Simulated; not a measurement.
**ClGaH₂Se with the probe Cl-: a probe moved round a molecule**

A grid of calculations on ClGaH₂Se (SMILES [Cl][GaH][SeH]) with the probe Cl-, to see where the energy is lowest and how it rises around there.

Program: an electronic-structure code. Level of theory: RHF/def2-SVPD. These are calculated values, not measurements.

## Step 1: Where the work starts

SMILES `[Cl][GaH][SeH]`, 5 atoms, charge 0, spin multiplicity 1.

Atoms are counted from 1 here; the program's logs count them from 0.

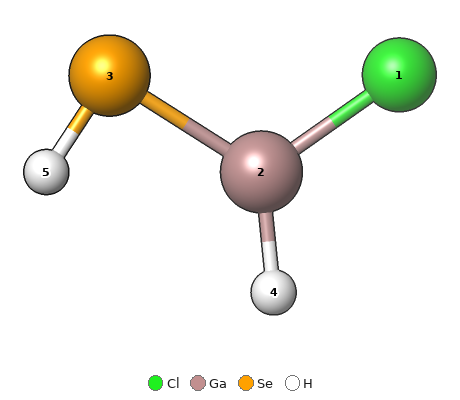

The starting geometry (chlorine green, gallium pink, selenium orange, hydrogen white); atoms are numbered from 1 in the order of the file.

Geometry (Å):

```xyz
5

Cl   -1.4680   -1.4176    1.5766
Ga   -0.4353   -0.3997   -0.0524
Se    1.1981    1.0806    0.6987
H    -0.8414   -0.7165   -1.5243
H     1.5466    1.4532   -0.6985
```

This geometry comes from a loose relaxation at PBE in a small basis, which is not shown.

## Step 2: Geometry optimisation

Contents of input.yaml:

```yaml
crystal:
  periodic: [false, false, false]
  atoms:
    - { symbol: Cl, position_ang: [-1.468004, -1.417592, 1.576595] }
    - { symbol: Ga, position_ang: [-0.435316, -0.399665, -0.052448] }
    - { symbol: Se, position_ang: [1.198106, 1.080612, 0.698651] }
    - { symbol: H, position_ang: [-0.841351, -0.716529, -1.524265] }
    - { symbol: H, position_ang: [1.546565, 1.453184, -0.698534] }
basis:
  gaussian: { orbitals: def2-SVPD }
hamiltonian:
  xc: hf
output:
  forces: true
relax:
  f_tol: 0.003
  max_steps: 120
```

Run with:

```sh
$ dft run input.yaml --threads 1 --pin off --max-ram 2560MiB --backend cpu --events-out ev --progress --plain --runs-dir out
```

The program printed (excerpt; [...] marks lines left out):

```text
Warning: RAYON_NUM_THREADS=1 ignored (pool sized by the plan → 1); use --threads N
[...]
Functional definition: HF
[...]
1232 factors; integrals over basis functions are off by at most 2.5e-4 eV
[...]
mean field -130156.86483693 eV, -4783.1765592654 hartree, gradient 2.1e-5 eV, S^2 0.000000; 0 other end points of the search recorded, 0 dependent functions left out
[...]
reference -130156.86483693 eV, -4783.1765592654 hartree; 42, 42 occupied and 80, 80 virtual orbitals, 1232 factors
relax step   1: F+E_penalty+E_count = -130156.86483693 eV  Δ(F+E_penalty+E_count) = +0.000e0 eV  max|allowed force component| = 7.990e-1 eV/Å  Δτ_max = 0.0000 Å  (34 SCF iters, accepted)
[...]
relax step   5: F+E_penalty+E_count = -130156.88326669 eV  Δ(F+E_penalty+E_count) = +1.696e-6 eV  max|allowed force component| = 5.866e-3 eV/Å  Δτ_max = 0.0006 Å  (23 SCF iters, rejected (line search))
[...]
relax step   6: F+E_penalty+E_count = -130156.88326986 eV  Δ(F+E_penalty+E_count) = -1.472e-6 eV  max|allowed force component| = 1.144e-3 eV/Å  Δτ_max = 0.0003 Å  (23 SCF iters, accepted)
1232 factors; integrals over basis functions are off by at most 2.5e-4 eV
mean field -130156.88326986 eV, -4783.1772366633 hartree, gradient 2.0e-5 eV, S^2 0.000000; 1 other end points of the search recorded, 0 dependent functions left out
[...]
reference -130156.88326986 eV, -4783.1772366633 hartree; 42, 42 occupied and 80, 80 virtual orbitals, 1232 factors
Total energy: -130156.88326986 eV, -4783.1772366633 hartree
Atom 0 at    -1.481973    -1.430157     1.575471 Å, force    -0.000249     0.000079     0.000106 eV/Å
Atom 1 at    -0.446927    -0.410719    -0.041555 Å, force    -0.000761    -0.000648     0.000099 eV/Å
Atom 2 at     1.198816     1.081877     0.664456 Å, force     0.000667    -0.000131    -0.000132 eV/Å
Atom 3 at    -0.842527    -0.718457    -1.510907 Å, force     0.001144     0.000717     0.000256 eV/Å
Atom 4 at     1.572612     1.477467    -0.687465 Å, force    -0.000801    -0.000017    -0.000330 eV/Å
Dipole moment:     0.140005     0.148398    -0.493339 e Å
```

Wall time 52 s (1 thread of Arm Neoverse N1, shared host); peak memory 0.31 GiB.

Step by step:

```
step  energy from step 1 (eV)  largest force component (eV/Å)
   1                   0.0000                          0.7990
   2                  -0.0036                          0.1860
   3                  -0.0183                          0.0566
   4                  -0.0184                          0.0043
   5                  -0.0184                          0.0059
   6                  -0.0184                          0.0011
```

Distances of close pairs at the start and the end, largest changes first:

```
   bond  before (Å)  after (Å)  change (Å)
 Se3–H5       1.487      1.457      -0.030
Cl1–Ga2       2.181      2.174      -0.007
 Ga2–H4       1.559      1.552      -0.007
Ga2–Se3       2.329      2.331      +0.002
```

## Step 3: Reference: Cl− by itself, as typed

Contents of input.yaml:

```yaml
crystal:
  periodic: [false, false, false]
  atoms:
    - { symbol: Cl, position_ang: [0.0, 0.0, 0.0] }
total_charge: -1
basis:
  gaussian: { orbitals: def2-SVPD }
hamiltonian:
  xc: hf
```

Run with:

```sh
$ dft run input.yaml --threads 1 --pin off --max-ram 2560MiB --backend cpu --events-out ev --progress --plain --runs-dir out
```

The program printed:

```text
Warning: RAYON_NUM_THREADS=1 ignored (pool sized by the plan → 1); use --threads N
Engine: dft, aarch64-unknown-linux-gnu
[... 1 set-up line as earlier in the session ...]
  exchange = exact_x
  correlation = 0
148 factors; integrals over basis functions are off by at most 1.5e-4 eV
mean field evaluation 1: about -12501.1619 eV, gradient 1.1e1 eV
mean field evaluation 2: about -12501.1780 eV, gradient 1.1e1 eV
mean field evaluation 4: about -12501.4301 eV, gradient 1.7e-1 eV
mean field evaluation 8: about -12501.4314 eV, gradient 7.9e-4 eV
mean field -12501.43135798 eV, -459.4191286311 hartree, gradient 2.3e-5 eV, S^2 0.000000; 0 other end points of the search recorded, 0 dependent functions left out
reference -12501.43135798 eV, -459.4191286311 hartree; 9, 9 occupied and 18, 18 virtual orbitals, 148 factors
Total energy: -12501.43135798 eV, -459.4191286311 hartree
```

Run time: 0.12 s. Hardware: 1 thread of Arm Neoverse N1, shared host; peak memory 0.056 GiB.

## Step 4: The grid

The probe is moved over the molecule's main plane (x and y are the axes of that plane, centred on the molecule).

First coordinate, x of the probe's Cl atom: 15 values from −5.6 Å. Second coordinate, y of the probe's Cl atom: 15 values from −5.6 Å.

Nothing else is relaxed (molecule and probe rigid). Energies count from molecule and probe far apart, each relaxed in its own basis (no counterpoise correction). Points are written as (first, second).

The probe Cl- moves over a plane: the molecule's main plane. The molecule is turned into the frame of its main axes, as the inputs below show.

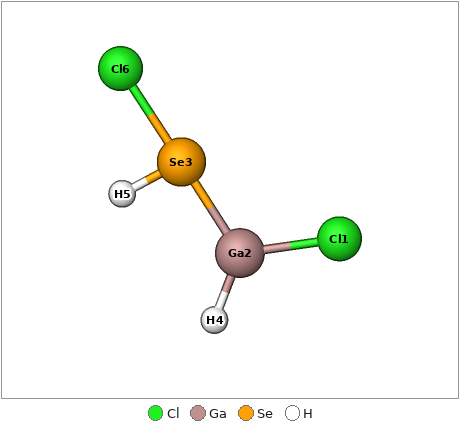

The geometry at (−4.0 Å, 1.6 Å).

Below, 3 of the grid's runs; all are launched alike.

## Step 5: The run at (−4.0 Å, 1.6 Å)

Contents of input.yaml:

```yaml
crystal:
  periodic: [false, false, false]
  atoms:
    - { symbol: Cl, position_ang: [1.856144, 0.429766, 0.0] }
    - { symbol: Ga, position_ang: [0.072512, -0.812815, 0.0] }
    - { symbol: Se, position_ang: [-1.928656, 0.383049, 0.0] }
    - { symbol: H, position_ang: [0.222362, -2.358047, 0.000114] }
    - { symbol: H, position_ang: [-2.766672, -0.809272, -0.00194] }
    - { symbol: Cl, position_ang: [-4.0, 1.6, 0.0] }
total_charge: -1
basis:
  gaussian: { orbitals: def2-SVPD }
hamiltonian:
  xc: hf
output:
  forces: true
```

Run with:

```sh
$ dft run input.yaml --threads 1 --pin off --max-ram 2560MiB --backend cpu --events-out ev --progress --plain --runs-dir out
```

The program printed (excerpt; [...] marks lines left out):

```text
Warning: RAYON_NUM_THREADS=1 ignored (pool sized by the plan → 1); use --threads N
[...]
[... 1 set-up line as earlier in the session ...]
[...]
1403 factors; integrals over basis functions are off by at most 1.5e-3 eV
[...]
mean field -142657.08015231 eV, -5242.5509991555 hartree, gradient 2.4e-5 eV, S^2 0.000000; 0 other end points of the search recorded, 0 dependent functions left out
[...]
reference -142657.08015231 eV, -5242.5509991555 hartree; 51, 51 occupied and 98, 98 virtual orbitals, 1403 factors
Total energy: -142657.08015231 eV, -5242.5509991555 hartree
Atom 0 at     1.856144     0.429766     0.000000 Å, force     0.923949     0.302476     0.000390 eV/Å
Atom 1 at     0.072512    -0.812815     0.000000 Å, force    -0.987194    -0.521733    -0.000731 eV/Å
Atom 2 at    -1.928656     0.383049     0.000000 Å, force     3.067309    -1.305968    -0.000393 eV/Å
Atom 3 at     0.222362    -2.358047     0.000114 Å, force     0.630946    -0.615671     0.000018 eV/Å
Atom 4 at    -2.766672    -0.809272    -0.001940 Å, force     0.219565     0.161939     0.000870 eV/Å
Atom 5 at    -4.000000     1.600000     0.000000 Å, force    -3.854575     1.978957    -0.000155 eV/Å
Dipole moment:     1.366385    -1.089665    -0.000125 e Å
```

Run time: 13 s. Hardware: 1 thread of Arm Neoverse N1, shared host; peak memory 0.39 GiB.

That is 119 kJ/mol from the zero.

## Step 6: Grid point (−0.8 Å, −4.8 Å)

Edit input.yaml of step 5 so:

```diff
@@ -8,3 +8,3 @@
     - { symbol: H, position_ang: [-2.766672, -0.809272, -0.00194] }
-    - { symbol: Cl, position_ang: [-4.0, 1.6, 0.0] }
+    - { symbol: Cl, position_ang: [-0.8, -4.8, 0.0] }
 total_charge: -1
```

Run with:

```sh
$ dft run input.yaml --threads 1 --pin off --max-ram 2560MiB --backend cpu --events-out ev --progress --plain --runs-dir out
```

The program printed (excerpt; [...] marks lines left out):

```text
Warning: RAYON_NUM_THREADS=1 ignored (pool sized by the plan → 1); use --threads N
[...]
[... 1 set-up line as earlier in the session ...]
[...]
1403 factors; integrals over basis functions are off by at most 1.5e-3 eV
[...]
mean field -142658.64878666 eV, -5242.6086454046 hartree, gradient 2.0e-5 eV, S^2 0.000000; 0 other end points of the search recorded, 0 dependent functions left out
[...]
reference -142658.64878666 eV, -5242.6086454046 hartree; 51, 51 occupied and 98, 98 virtual orbitals, 1403 factors
Total energy: -142658.64878666 eV, -5242.6086454046 hartree
Atom 0 at     1.856144     0.429766     0.000000 Å, force     0.354695     0.503818     0.000222 eV/Å
Atom 1 at     0.072512    -0.812815     0.000000 Å, force    -0.149151    -0.958223     0.000065 eV/Å
Atom 2 at    -1.928656     0.383049     0.000000 Å, force    -0.233675     0.321595    -0.000664 eV/Å
Atom 3 at     0.222362    -2.358047     0.000114 Å, force     0.017991     0.202534    -0.000229 eV/Å
Atom 4 at    -2.766672    -0.809272    -0.001940 Å, force     0.080374    -0.034358     0.000669 eV/Å
Atom 5 at    -0.800000    -4.800000     0.000000 Å, force    -0.070235    -0.035367    -0.000063 eV/Å
Dipole moment:    -0.006540     2.936682    -0.000171 e Å
```

Wall time 12 s (1 thread of Arm Neoverse N1, shared host); peak memory 0.39 GiB.

That is −32 kJ/mol from the zero.

## Step 7: Point (−3.2 Å, −3.2 Å)

Edit input.yaml of step 6 so:

```diff
@@ -8,3 +8,3 @@
     - { symbol: H, position_ang: [-2.766672, -0.809272, -0.00194] }
-    - { symbol: Cl, position_ang: [-0.8, -4.8, 0.0] }
+    - { symbol: Cl, position_ang: [-3.2, -3.2, 0.0] }
 total_charge: -1
```

Run with:

```sh
$ dft run input.yaml --threads 1 --pin off --max-ram 2560MiB --backend cpu --events-out ev --progress --plain --runs-dir out
```

The program printed (excerpt; [...] marks lines left out):

```text
Warning: RAYON_NUM_THREADS=1 ignored (pool sized by the plan → 1); use --threads N
[...]
[... 1 set-up line as earlier in the session ...]
[...]
1403 factors; integrals over basis functions are off by at most 1.5e-3 eV
[...]
mean field -142658.93618232 eV, -5242.6192070003 hartree, gradient 2.1e-5 eV, S^2 0.000000; 0 other end points of the search recorded, 0 dependent functions left out
[...]
reference -142658.93618232 eV, -5242.6192070003 hartree; 51, 51 occupied and 98, 98 virtual orbitals, 1403 factors
Total energy: -142658.93618232 eV, -5242.6192070003 hartree
Atom 0 at     1.856144     0.429766     0.000000 Å, force     0.511865     0.316461     0.000241 eV/Å
Atom 1 at     0.072512    -0.812815     0.000000 Å, force    -1.068942    -0.510236     0.000041 eV/Å
Atom 2 at    -1.928656     0.383049     0.000000 Å, force     0.374302     0.464051    -0.000821 eV/Å
Atom 3 at     0.222362    -2.358047     0.000114 Å, force     0.243213     0.113879    -0.000210 eV/Å
Atom 4 at    -2.766672    -0.809272    -0.001940 Å, force    -0.053306    -0.427759     0.001250 eV/Å
Atom 5 at    -3.200000    -3.200000     0.000000 Å, force    -0.007132     0.043603    -0.000501 eV/Å
Dipole moment:     1.577584     1.613439    -0.000124 e Å
```

Run time: 13 s. Hardware: 1 thread of Arm Neoverse N1, shared host; peak memory 0.39 GiB.

On the map this point reads −60 kJ/mol.

## Step 8: The map

181 points were computed, and 44 have no value (skipped by design, atoms too close, or no result). Energies in kJ/mol, from molecule and probe far apart, each relaxed in its own basis (no counterpoise correction):

| y of the probe's Cl atom (Å) ↓, x of the probe's Cl atom (Å) → | −5.6 | −4.8 | −4.0 | −3.2 | −2.4 | −1.6 | −0.8 | 0.0 | 0.8 | 1.6 | 2.4 | 3.2 | 4.0 | 4.8 | 5.6 |
| --- | --- | --- | --- | --- | --- | --- | --- | --- | --- | --- | --- | --- | --- | --- | --- |
| 5.6 | 1 | 2 | 2 | 3 | 4 | 5 | 6 | 7 | 9 | 10 | 11 | 11 | 10 | 10 | 9 |
| 4.8 | 0 | 0 | 0 | 1 | 1 | 2 | 4 | 7 | 10 | 12 | 13 | 13 | 12 | 11 | 10 |
| 4.0 | −3 | −3 | −3 | −1 | 1 | 1 | 1 | 5 | 12 | 18 | 19 | 16 | 13 | 12 | 11 |
| 3.2 | −6 | −7 | −3 | 16 | 41 | 36 | 11 | 12 | 44 | 75 | 64 | 34 | 18 | 13 | 11 |
| 2.4 | −12 | −12 | 20 | 173 | 440 | 420 | 171 | 106 | 332 | 615 | 479 | 174 | 42 | 16 | 12 |
| 1.6 | −18 | −11 | 119 | – | – | – | – | 624 | – | – | – | 798 | 139 | 25 | 12 |
| 0.8 | −25 | 0 | 332 | – | – | – | – | – | – | – | – | – | 308 | 39 | 14 |
| 0.0 | −31 | 11 | 553 | – | – | – | – | – | – | – | – | – | 334 | 42 | 13 |
| −0.8 | −37 | −12 | 398 | – | – | – | – | – | – | – | – | 934 | 165 | 28 | 11 |
| −1.6 | −39 | −45 | 61 | – | – | 1448 | – | – | – | – | 548 | 186 | 42 | 12 | 7 |
| −2.4 | −36 | −52 | −54 | −2 | 90 | 260 | – | – | – | 440 | 77 | 13 | 3 | 2 | 4 |
| −3.2 | −30 | −42 | −54 | −60 | −50 | 22 | 289 | – | – | 119 | 0 | −13 | −7 | −2 | 1 |
| −4.0 | −24 | −32 | −40 | −47 | −49 | −36 | 8 | 52 | 36 | −6 | −19 | −15 | −8 | −4 | −1 |
| −4.8 | −20 | −24 | −29 | −33 | −36 | −36 | −32 | −27 | −25 | −24 | −19 | −13 | −8 | −4 | −2 |
| −5.6 | −16 | −19 | −22 | −24 | −26 | −27 | −27 | −26 | −23 | −19 | −15 | −11 | −7 | −4 | −2 |

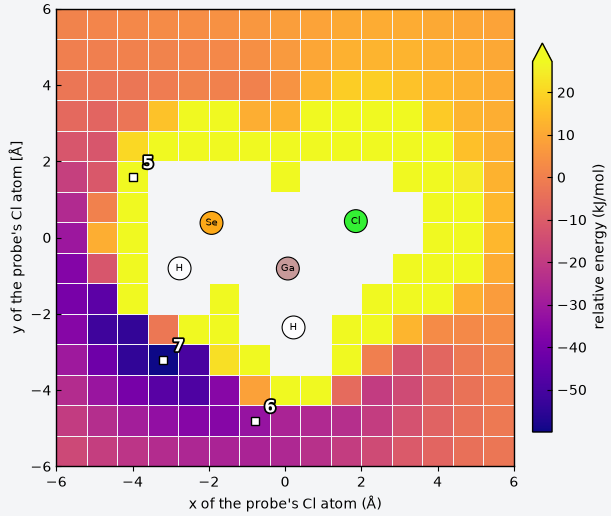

The map; numbers mark the steps of this session that print a point's run. In the figure: one coloured cell a grid point, labelled circles for the molecule's atoms, projected on the plane, one colour for all values above the top of the scale, blanks where no value was computed.

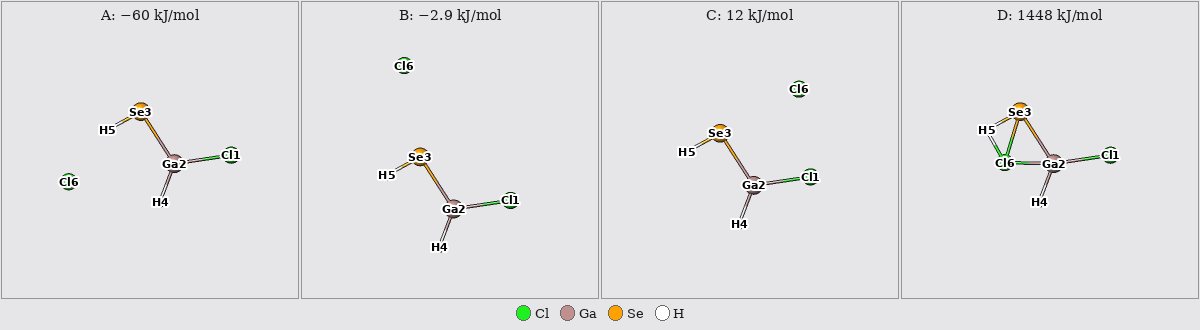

Structures on the grid, at one scale: A at (−3.2 Å, −3.2 Å); B at (−4.0 Å, 3.2 Å); C at (0.0 Å, 3.2 Å); D at (−1.6 Å, −1.6 Å).

The largest force on an atom (eV/Å) at each point:

```tsv
y of the probe's Cl atom (Å) ↓, x of the probe's Cl atom (Å) →	−5.6	−4.8	−4.0	−3.2	−2.4	−1.6	−0.8	0.0	0.8	1.6	2.4	3.2	4.0	4.8	5.6
5.6	0.4	0.4	0.4	0.4	0.4	0.4	0.3	0.4	0.4	0.5	0.5	0.5	0.5	0.5	0.4
4.8	0.4	0.5	0.5	0.5	0.5	0.5	0.4	0.5	0.5	0.6	0.7	0.7	0.6	0.6	0.5
4.0	0.5	0.6	0.7	0.7	0.7	0.6	0.6	0.6	0.7	0.8	0.9	0.9	0.8	0.7	0.6
3.2	0.6	0.8	0.9	0.9	1.5	1.4	0.8	0.8	1.6	2.3	2.0	1.2	1.0	0.9	0.7
2.4	0.8	0.9	1.2	5.3	11.8	12.0	5.5	3.0	9.7	15.9	12.6	5.0	1.5	1.1	0.8
1.6	0.9	1.0	4.3	–	–	–	–	12.3	–	–	–	19.7	4.2	1.2	0.9
0.8	0.9	1.2	10.5	–	–	–	–	–	–	–	–	–	8.6	1.5	1.0
0.0	1.0	1.8	16.2	–	–	–	–	–	–	–	–	–	9.2	1.5	1.0
−0.8	0.9	1.7	14.6	–	–	–	–	–	–	–	–	18.9	5.0	1.2	0.9
−1.6	0.9	1.2	5.7	–	–	29.2	–	–	–	–	15.1	6.0	1.7	1.1	0.9
−2.4	0.8	1.0	1.5	3.7	4.9	7.4	–	–	–	10.4	2.7	1.5	1.2	0.9	0.7
−3.2	0.7	0.8	1.0	1.2	1.4	2.5	8.5	–	–	4.0	1.2	1.2	1.0	0.8	0.6
−4.0	0.6	0.7	0.8	0.9	1.1	1.2	1.6	2.6	2.1	0.8	1.0	0.9	0.8	0.6	0.5
−4.8	0.5	0.5	0.6	0.7	0.8	0.9	1.0	0.9	0.9	0.9	0.8	0.7	0.6	0.5	0.5
−5.6	0.4	0.4	0.5	0.6	0.7	0.7	0.8	0.8	0.8	0.7	0.7	0.6	0.5	0.4	0.4
```

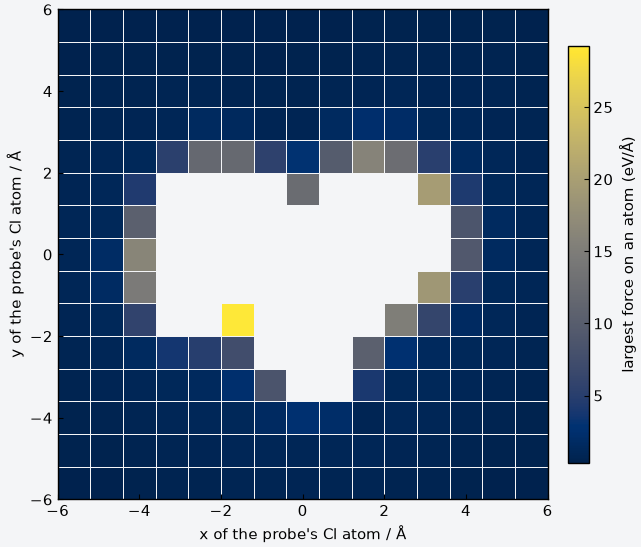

The largest force on an atom over the grid. In the figure: one coloured cell a grid point, blanks where no value was computed.

## Step 9: Outcome

| quantity | value |
| --- | --- |
| lowest point | (−3.2 Å, −3.2 Å) [nearest 1 H at 2.43 Å], −60 kJ/mol |
| highest computed point (blank points may lie higher) | (−1.6 Å, −1.6 Å), 1508 kJ/mol above the lowest |
| largest force on an atom (eV/Å) | 0.3 at (−0.8 Å, 5.6 Å) to 29.2 at (−1.6 Å, −1.6 Å); 1.2 at the lowest point |
| time for the whole task | 45 min on 1 thread, shared host |

What this shows: The lowest computed point is at (−3.2 Å, −3.2 Å) [nearest 1 H at 2.43 Å], −60 kJ/mol from molecule and probe far apart, each relaxed in its own basis (no counterpoise correction). The grid is coarse, so the lowest point of the scanned range may lie between grid points; coordinates that were held can hide deeper minima. The highest computed point, (−1.6 Å, −1.6 Å) [nearest 1 H at 1.41 Å], lies 1508 kJ/mol above the lowest. Between some neighbouring points the energy changes steeply, from close contacts of the rigid frames or a change of state; the map doesn't tell which. No counterpoise correction was made, so wells between separate parts tend to come out somewhat too deep.
